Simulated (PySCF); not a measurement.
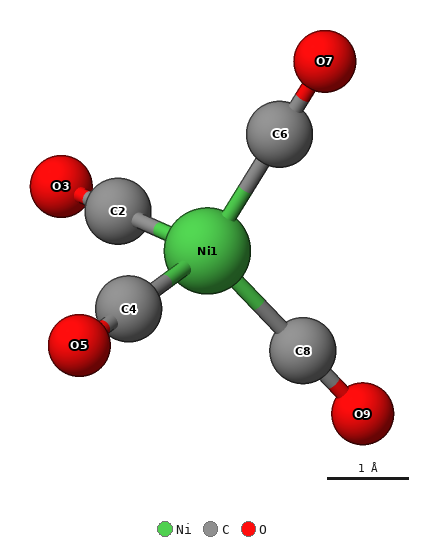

**Figure 1.** The structure as given in the input (ball-and-stick view, seen at a tilt; atoms are numbered from 1 in the order of the input). Sticks mark near contacts. Bond lengths as drawn: C–Ni 1.81 Å and C–O 1.14 Å.

**Two runs on C₄NiO₄**

System: C₄NiO₄ (Ni(CO)4).
Method of the first run: GIAO B3LYP/default:pcSseg-1 Ni:pcSseg-2 NMR shielding, non-relativistic, gas phase (PySCF 2.14.0).

The geometry comes from this level: PBE0-D3(BJ)/def2-SVP. Text and figures count atoms from 1; the logs count them from 0 in places.

The input, the first run:
```
{"job": {"kind": "nmr", "xc": "B3LYP", "basis": {"default": "pcSseg-1", "Ni": "pcSseg-2"}, "pop": false}, "charge": 0, "multiplicity": 1}
Ni    -0.010419     0.000760     0.008792
C     -0.014626    -0.017866     1.819847
O     -0.008063    -0.028754     2.957573
C      1.699054     0.000455    -0.583212
O      2.773196    -0.001645    -0.958074
C     -0.847335     1.488540    -0.595759
O     -1.365909     2.423803    -0.984116
C     -0.852598    -1.470013    -0.628090
O     -1.373309    -2.395279    -1.036953
```

The first line tells a small driver script what to run in PySCF; the rest is the geometry in Å.

Hardware: 1 CPU thread, shared host.

Output, shortened to warnings, some set-up lines, iterations and results (the first run):
```
coarse grid: 11112 points
[...]
cycle   1  E = -1937.1339449310  dE =  2.476e+01  |g| = 1.009e+01  |ddm| = 4.275e+00
cycle   2  E = -1643.9471678913  dE =  2.932e+02  |g| = 5.520e+01  |ddm| = 2.257e+01
cycle   3  E = -1813.1416043495  dE = -1.692e+02  |g| = 3.524e+01  |ddm| = 1.568e+01
cycle   4  E = -1860.4743667531  dE = -4.733e+01  |g| = 2.935e+01  |ddm| = 5.435e+00
cycle   5  E = -1888.2435948978  dE = -2.777e+01  |g| = 2.551e+01  |ddm| = 3.713e+00
[... 42 lines ...]
cycle  48  E = -1961.7880484238  dE = -1.520e-07  |g| = 6.476e-04  |ddm| = 5.646e-04
cycle  49  E = -1961.7880484847  dE = -6.085e-08  |g| = 6.537e-05  |ddm| = 2.884e-04
cycle  50  E = -1961.7880484851  dE = -4.602e-10  |g| = 5.992e-05  |ddm| = 6.739e-05
cycle  51  E = -1961.7880484854  dE = -3.206e-10  |g| = 3.524e-05  |ddm| = 2.511e-05
cycle  52  E = -1961.7880484855  dE = -1.064e-10  |g| = 1.568e-05  |ddm| = 1.080e-05
converged SCF energy = -1961.7880484855

GIAO shielding tensors (ppm)
atom      isotropic    diamagn.    paramagn.     s11        s22        s33       span
  0 Ni   -1761.961    2292.082   -4054.042  -1768.591  -1761.348  -1755.943     12.649
  1 C      -26.595     253.862    -280.457   -167.534   -167.412    255.161    422.695
  2 O      -81.667     402.970    -484.637   -288.306   -288.073    331.378    619.684
  3 C      -26.349     253.891    -280.240   -167.192   -167.102    255.247    422.438
  4 O      -80.799     403.022    -483.821   -287.014   -286.916    331.534    618.549
  5 C      -26.523     253.873    -280.396   -167.475   -167.272    255.180    422.655
  6 O      -81.449     402.984    -484.433   -288.033   -287.749    331.437    619.470
  7 C      -26.499     253.873    -280.372   -167.415   -167.266    255.184    422.599
  8 O      -81.359     402.988    -484.347   -287.908   -287.599    331.429    619.337
```

For the second run the input was changed thus:
```diff
-"xc": "B3LYP"
+"xc": "PBE0"
-"pop": false
```

Predict how the results change.

The total energies belong to different methods, so their difference says nothing on which is more stable or more accurate. The HOMO goes from −7.51 to −7.76 eV. The LUMO goes from −1.31 to −1.06 eV. Of all shieldings, the largest change is that of Ni1, by −15.9 ppm. The functional changes from B3LYP to PBE0. The SCF takes 28 iterations against 52.

Output (the second run):
```
coarse grid: 11112 points
cycle   1  E = -1936.9351077921  dE =  2.418e+01  |g| = 1.011e+01  |ddm| = 4.238e+00
cycle   2  E = -1673.5696028634  dE =  2.634e+02  |g| = 5.314e+01  |ddm| = 2.135e+01
cycle   3  E = -1828.2218867971  dE = -1.547e+02  |g| = 3.314e+01  |ddm| = 1.434e+01
cycle   4  E = -1880.0934927428  dE = -5.187e+01  |g| = 2.682e+01  |ddm| = 6.066e+00
cycle   5  E = -1900.6486931759  dE = -2.056e+01  |g| = 2.316e+01  |ddm| = 3.433e+00
cycle   6  E = -1939.5367630551  dE = -3.889e+01  |g| = 1.530e+01  |ddm| = 9.246e+00
cycle   7  E = -1934.8815786826  dE =  4.655e+00  |g| = 1.411e+01  |ddm| = 4.853e+00
cycle   8  E = -1952.8930854525  dE = -1.801e+01  |g| = 9.260e+00  |ddm| = 8.709e+00
cycle   9  E = -1956.6688347996  dE = -3.776e+00  |g| = 6.144e+00  |ddm| = 2.724e+00
cycle  10  E = -1930.2853177026  dE =  2.638e+01  |g| = 1.080e+01  |ddm| = 6.744e+00
cycle  11  E = -1958.8885005465  dE = -2.860e+01  |g| = 4.140e+00  |ddm| = 6.127e+00
cycle  12  E = -1960.4460395647  dE = -1.558e+00  |g| = 1.627e+00  |ddm| = 2.025e+00
cycle  13  E = -1960.5089204641  dE = -6.288e-02  |g| = 1.940e+00  |ddm| = 1.104e+00
cycle  14  E = -1960.8404765262  dE = -3.316e-01  |g| = 7.046e-01  |ddm| = 4.848e-01
cycle  15  E = -1960.8567894781  dE = -1.631e-02  |g| = 5.663e-01  |ddm| = 2.563e-01
cycle  16  E = -1960.8812362583  dE = -2.445e-02  |g| = 2.854e-01  |ddm| = 1.325e-01
cycle  17  E = -1960.8888982857  dE = -7.662e-03  |g| = 6.909e-02  |ddm| = 1.057e-01
cycle  18  E = -1960.8893018789  dE = -4.036e-04  |g| = 3.426e-02  |ddm| = 2.261e-02
cycle  19  E = -1960.8894420105  dE = -1.401e-04  |g| = 3.381e-03  |ddm| = 1.208e-02
cycle  20  E = -1960.8894429968  dE = -9.863e-07  |g| = 2.916e-03  |ddm| = 2.142e-03
final grid: 102704 points
cycle  21  E = -1960.9861613295  dE =  1.078e-04  |g| = 3.248e-02  |ddm| = 2.190e-02
cycle  22  E = -1960.9827200686  dE =  3.441e-03  |g| = 1.838e-01  |ddm| = 6.674e-02
cycle  23  E = -1960.9861362037  dE = -3.416e-03  |g| = 3.871e-02  |ddm| = 5.408e-02
cycle  24  E = -1960.9863146199  dE = -1.784e-04  |g| = 1.981e-03  |ddm| = 1.280e-02
cycle  25  E = -1960.9863150710  dE = -4.510e-07  |g| = 6.017e-04  |ddm| = 1.035e-03
cycle  26  E = -1960.9863151090  dE = -3.807e-08  |g| = 8.573e-05  |ddm| = 2.143e-04
cycle  27  E = -1960.9863151102  dE = -1.157e-09  |g| = 2.593e-05  |ddm| = 5.396e-05
cycle  28  E = -1960.9863151103  dE = -8.549e-11  |g| = 1.290e-05  |ddm| = 1.603e-05
converged SCF energy = -1960.9863151103

GIAO shielding tensors (ppm)
atom      isotropic    diamagn.    paramagn.     s11        s22        s33       span
  0 Ni   -1777.898    2293.079   -4070.976  -1785.303  -1777.170  -1771.220     14.083
  1 C      -22.487     253.700    -276.186   -162.317   -162.199    257.055    419.372
  2 O      -81.013     401.707    -482.720   -288.349   -288.103    333.413    621.761
  3 C      -22.222     253.723    -275.945   -161.942   -161.856    257.132    419.074
  4 O      -80.124     401.759    -481.883   -287.024   -286.919    333.570    620.594
  5 C      -22.409     253.709    -276.118   -162.247   -162.052    257.072    419.319
  6 O      -80.786     401.721    -482.508   -288.064   -287.769    333.474    621.538
  7 C      -22.384     253.709    -276.093   -162.186   -162.042    257.075    419.261
  8 O      -80.695     401.725    -482.420   -287.938   -287.612    333.464    621.402
```

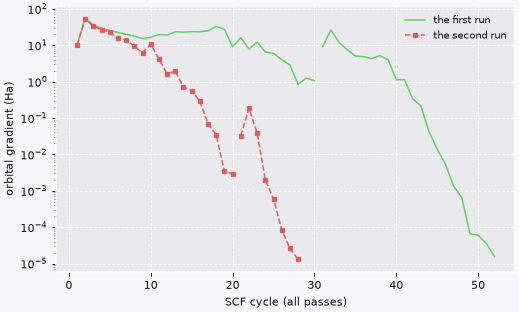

**Figure 2.** Convergence of the two runs: orbital gradient against the SCF cycle. A break in a curve parts two SCF passes (coarse and final grid). The first run takes 52 cycles in all, and the second run takes 28.

The two runs side by side:

```csv
quantity,the first run,the second run
outcome,converged,converged
total energy (hartree),−1961.788048,−1960.986315
HOMO (eV),−7.51,−7.76
LUMO (eV),−1.31,−1.06
dipole moment (D),0.01,0.01
shielding of Ni1 (ppm),−1762.0,−1777.9
shielding of C2 (ppm),−26.6,−22.5
shielding of C4 (ppm),−26.3,−22.2
shielding of O5 (ppm),−80.8,−80.1
shielding of C6 (ppm),−26.5,−22.4
shielding of C8 (ppm),−26.5,−22.4
shielding of O9 (ppm),−81.4,−80.7
SCF iterations,52,28
basis functions,209,209
wall time (shared host),82 s,39 s
```
